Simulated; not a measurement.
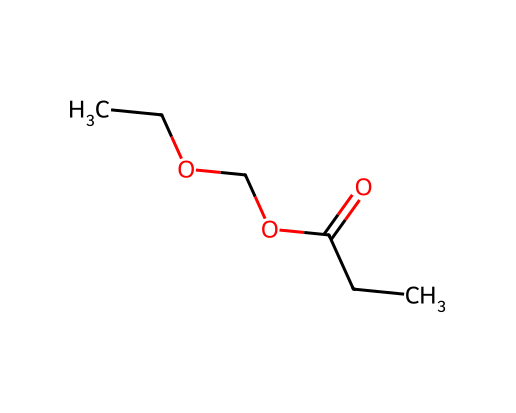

Figure made from data computed with an electronic-structure code.

Skeletal drawing of a molecule.

Write the SMILES.

Answer. CCOCOC(=O)CC

Give the formula, hydrogens included.

Answer. C6H12O3.

An optimisation with PBE-D4/def2-SVP gave a structure of which point group?

Answer. C1. Other conformers may differ.

Run time: the run behind this (21 atoms in its input) took 24 s (wall time) on one NVIDIA H100 GPU, with 4 threads of AMD EPYC 7R13. The host and GPU were shared, so the time is rough. The program was a development build.
